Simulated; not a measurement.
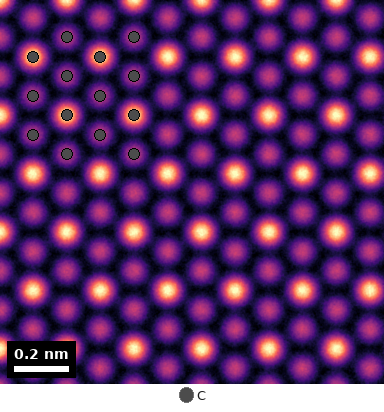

HAADF-like image of C (P6_3/mmc, No. 194) along [001]. The image is simulated as a sum over atoms of Z^1.7, blurred by a 0.79 Å probe (no channelling). The probe carries 15 % of its weight in a tail 2.5 times as wide. The display is stretched by a gamma of 0.8; percentages refer to the linear signal. Shot noise was added. Structure used: the geometry relaxed at fixed volume with the program, DFT r2SCAN, scalar-relativistic, plane waves, PAW.

Coloured dots in one corner mark the columns of the model.

Describe what the image shows.

Answer. The columns repeat on a hexagonal net with a repeat of 2.46 Å (plane group p6mm). The brightest columns hold 2 C per repeat; in falling brightness follow 1 C (about 45 %). Brightness is counted from the darkest point of the image. The shortest distance between visible columns is 1.42 Å in projection. Along the beam the structure repeats every 7.74 Å (by the cell; the image doesn't show it).

```json
{"column": "C", "atoms along the beam per repeat": "2 C", "peak brightness": "100 %"}
{"column": "C", "atoms along the beam per repeat": "1 C", "peak brightness": "45 %"}
```

Cost: a run of the r2SCAN fixed-volume relaxation behind this (4 atoms in its input) took 8.5 s of wall time on 4 threads (processor not recorded). The program was a development build.
